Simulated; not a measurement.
# States layer by layer in AlN (0001), 8 units

The density of states of AlN (0001), 8 units, projected onto the atoms of each layer (PBE, 12 × 12 k-points in the plane). Symbols along the top name the layers, the dashed line is the Fermi level. The brightest or darkest 1 % of values share one colour.

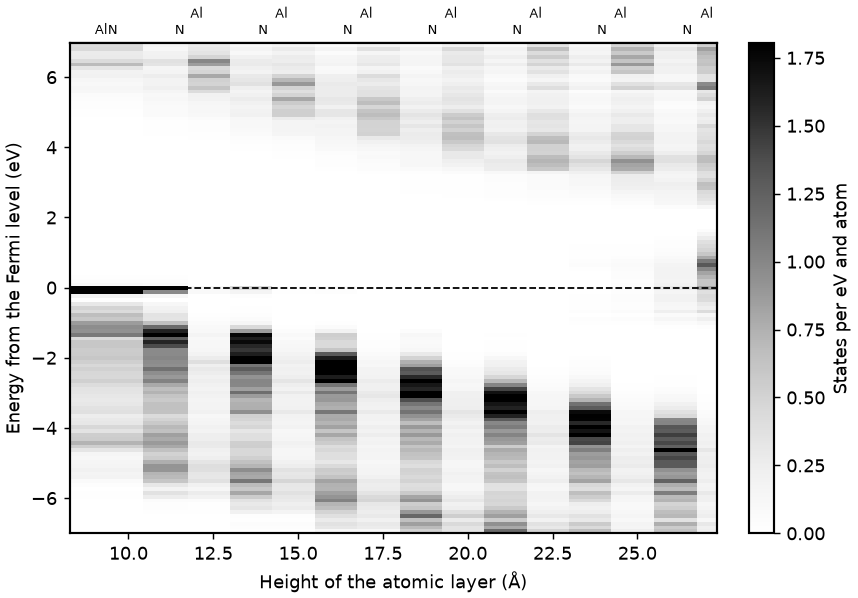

Within 1 eV of the Fermi level the Al layer at 27.1 Å has the most states, 0.61 per eV and atom, and several layers, among them the Al one at 17.0 Å, the fewest, 0.00.

Values given without a source come from calculations.

Cost of the run (SCF and DOS, PBE, AlN, 16 atoms, k-mesh 12×12×1, cutoff 420 eV): 37 s of wall time on 4 threads of Arm Neoverse N1, shared host.
